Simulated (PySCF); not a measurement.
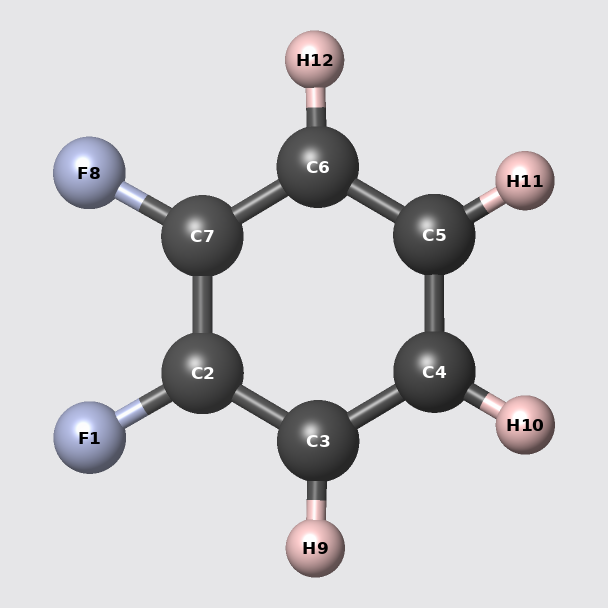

The geometry was computed by an optimisation with PBE0-D3(BJ)/def2-TZVP. No frequency run is at hand to confirm it as a minimum. Level of theory: PBE0/pcJ-2 indirect spin-spin coupling, non-relativistic, gas phase (PySCF 2.14.0). Isotopes: 13C, 19F, 1H.

Give the spin–spin coupling constants of these pairs, with the number of bonds between them: F1/C2, C7/F8, F1/C3, C2/F8, C6/F8, F1/C4, F1/H9, F1/F8, C3/F8, C5/F8.

```json
{"pair": "F1, C2", "bonds apart": "1", "J (Hz)": "−310.6"}
{"pair": "C7, F8", "bonds apart": "1", "J (Hz)": "−310.7"}
{"pair": "F1, C3", "bonds apart": "2", "J (Hz)": "17.1"}
{"pair": "C2, F8", "bonds apart": "2", "J (Hz)": "12.9"}
{"pair": "C6, F8", "bonds apart": "2", "J (Hz)": "17.0"}
{"pair": "F1, C4", "bonds apart": "3", "J (Hz)": "2.9"}
{"pair": "F1, H9", "bonds apart": "3", "J (Hz)": "9.6"}
{"pair": "F1, F8", "bonds apart": "3", "J (Hz)": "−18.0"}
{"pair": "C3, F8", "bonds apart": "3", "J (Hz)": "−1.5"}
{"pair": "C5, F8", "bonds apart": "3", "J (Hz)": "2.8"}
```

Density functionals are unreliable for couplings to fluorine, so those rows may be far off.

Run time: the PBE0/pcJ-2 indirect spin-spin coupling run behind this (12 atoms in its input) needed 2.4 min on 2 threads of Intel Xeon Platinum 8375C, with a peak memory of 2.6 GiB. The host was shared with other jobs.
